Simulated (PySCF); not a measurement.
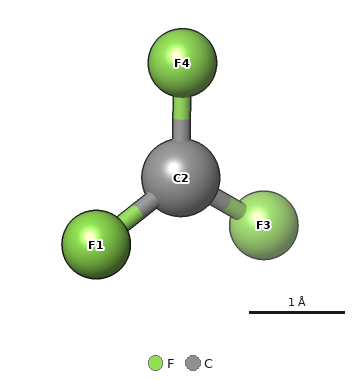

**Figure 1.** The structure (ball-and-stick view, seen at a tilt; atoms are numbered from 1 in the order of the input).

## CF3 (charge +2): single-point calculation

System: CF3, charge +2, multiplicity 2.
Method: B3LYP/def2-TZVPP, UKS, dispersion D4 (PySCF 2.14.0).

The geometry was optimised with PBE0-D4/def2-TZVP.

### Input (job.py)
```python
from pyscf import gto, dft

mol = gto.M(
    atom='F 0.671918 -0.111743 1.046729; C -0.004845 0.009768 0.027253; F -0.623757 -0.954790 -0.418580; F -0.062802 1.095842 -0.546395',
    spin=1,
    verbose=3,
    basis='def2-tzvpp',
    max_memory=1860,
    charge=2,
)

mf = dft.UKS(mol, xc='b3lyp')
mf.conv_tol = 1e-10
mf.grids.level = 5
mf.disp = 'd4'
mf.kernel()
if not mf.converged:
    mf = mf.newton().run(mf.mo_coeff, mf.mo_occ)

e_tot = mf.e_tot
print(f'total energy: {e_tot:.8f} hartree')
```

Machine: 1 thread of Arm Neoverse V1, 24 GiB of memory available, shared host.

Launched with:
```bash
OMP_NUM_THREADS=1 python job.py
```

### What the program printed
```
WARN: HOMO -0.486692747900939 >= LUMO -0.486692747900943

converged SCF energy = -336.460366722361  <S^2> = 0.75515753  2S+1 = 2.0051509
total energy: -336.46036672 hartree
```

### Key numbers

- outcome: converged
- total energy: −336.460367 hartree
- dispersion energy: −0.001456 hartree
- basis functions: 124
- ⟨S²⟩: 0.755
- wall time: 43 s
- peak memory: 0.7 GiB

Further notes kept with the run: dipole of an ion depends on the origin.
